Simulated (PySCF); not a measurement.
**C6H10FNSi: density, localisation and related maps**

```xyz
19

C     3.7539    0.2477    0.7655
C     2.5023   -0.1026    0.1299
C     1.4747   -0.3940   -0.4158
C     0.2055   -0.7230   -1.0292
C    -0.6247    0.4963   -1.4794
Si   -2.0948   -0.2464   -0.5129
C    -2.8685    0.6617    0.9829
F    -4.1448    1.0815    0.6622
N    -0.7705   -1.2423   -0.0669
H     4.5849    0.0566    0.0872
H     3.7530    1.3036    1.0353
H     3.8915   -0.3469    1.6683
H     0.3732   -1.4253   -1.8570
H    -0.7213    0.5768   -2.5561
H    -0.2137    1.4266   -1.0980
H    -3.1884   -0.7772   -1.3366
H    -2.9720    0.0043    1.8483
H    -2.3198    1.5540    1.2905
H    -0.6303   -2.1423    0.3618
```

Geometry: GFN2-xTB.

Method: PBE0/pcSseg-1, SCF density, gas phase, non-relativistic (PySCF).

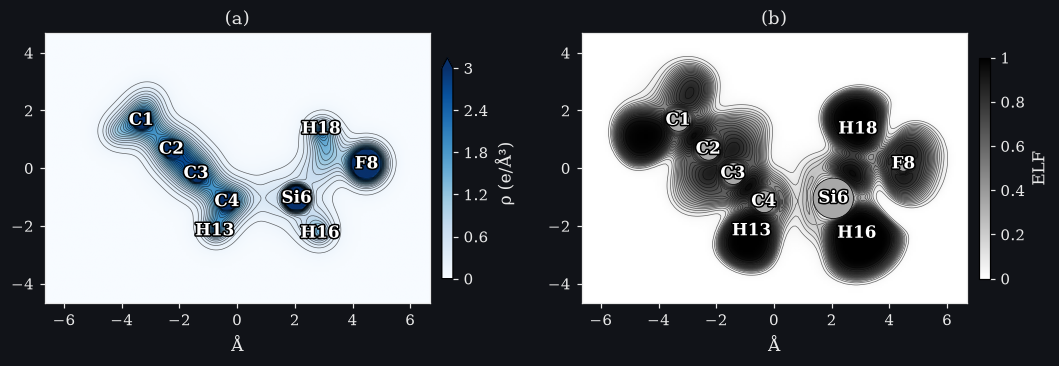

Figure 1. (a) total electron density; (b) electron localisation function on the plane of atoms C3, C4 and H13. Grey discs cover the atomic cores in the ELF map.

### What do the fields say about this system?

The plane passes through C, Si, F and H nuclei.
C–C (1.20 Å): ρ at the midpoint is about 2.7 e/Å³; the ELF peaks at about 0.85 between the atoms: a short, multiple covalent bond.
C–H (1.10 Å): ρ is about 2 e/Å³ halfway; the ELF climbs to about 1 towards the hydrogen, as it does in any bond to H; an ordinary covalent bond to hydrogen.
The ELF also peaks beside F8, away from the bonds: lone-pair regions.

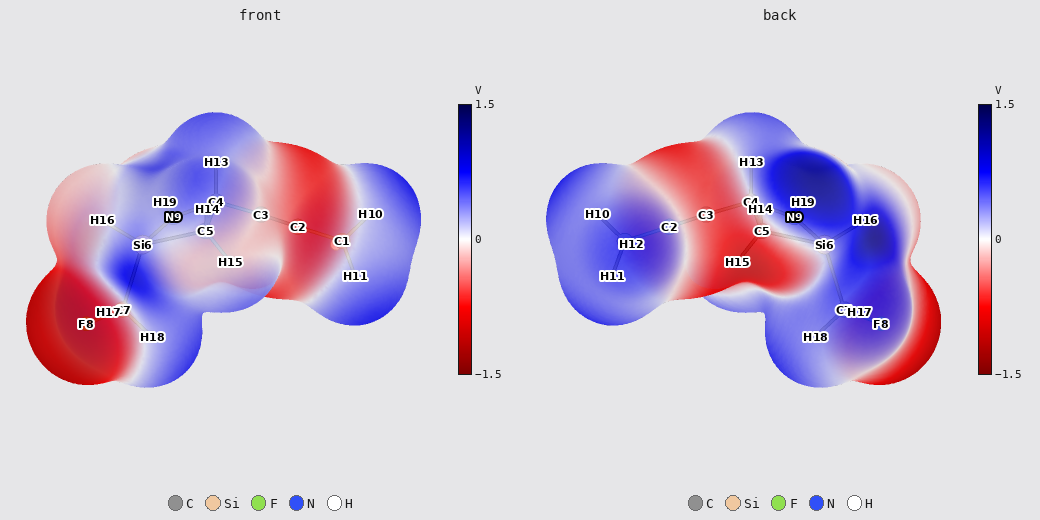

Figure 2. The electrostatic potential painted on the density surface at 0.001 e/bohr³, seen from the front and from behind; red is negative and blue positive.

### Describe the electrostatic potential map.

The most negative region (about −1.1 V) lies over F8, the most positive (about +1.2 V) over Si6 and H19.

### What dipole moment does the calculation give?

Its dipole moment is 2.41 D.

Cost: the PBE0/pcSseg-1 NMR shielding run behind this (19 atoms in its input) took 3.7 min of wall time on one thread of Intel Xeon at 2.5 GHz, with a peak memory of 0.92 GiB. The host was shared with other jobs, which can slow a run.
